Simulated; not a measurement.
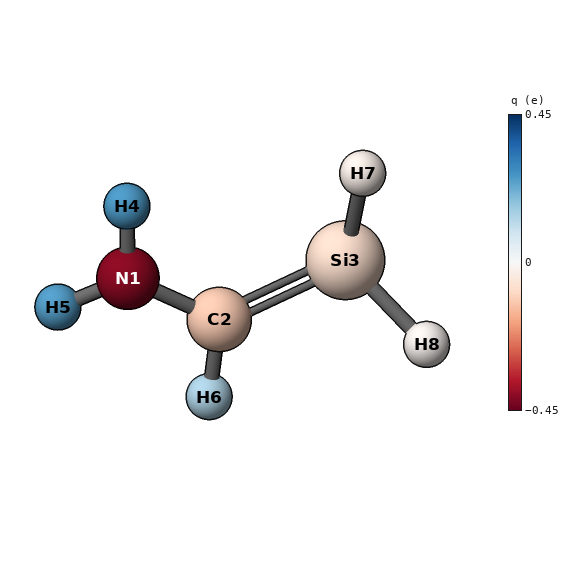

Atoms are coloured by their Mulliken charges. The geometry was computed by an optimisation with PBE0-D4/def2-TZVP. No frequency run is at hand to confirm it as a minimum. Level of theory: RKS PBE0-D4/def2-TZVP.

Give the Mulliken charges atom by atom.

```json
{"atom": "N1", "value (e)": "−0.40"}
{"atom": "C2", "value (e)": "−0.12"}
{"atom": "Si3", "value (e)": "−0.08"}
{"atom": "H4", "value (e)": "0.25"}
{"atom": "H5", "value (e)": "0.25"}
{"atom": "H6", "value (e)": "0.13"}
{"atom": "H7", "value (e)": "−0.03"}
{"atom": "H8", "value (e)": "−0.01"}
```

Mulliken values depend strongly on the basis set and can even reverse the polarity of a bond.

The PBE0-D4/def2-TZVP relaxation behind this (8 atoms in its input) needed 37 s of wall time on 2 threads of Arm Neoverse V1. The host was shared with other jobs. The program was a development build.
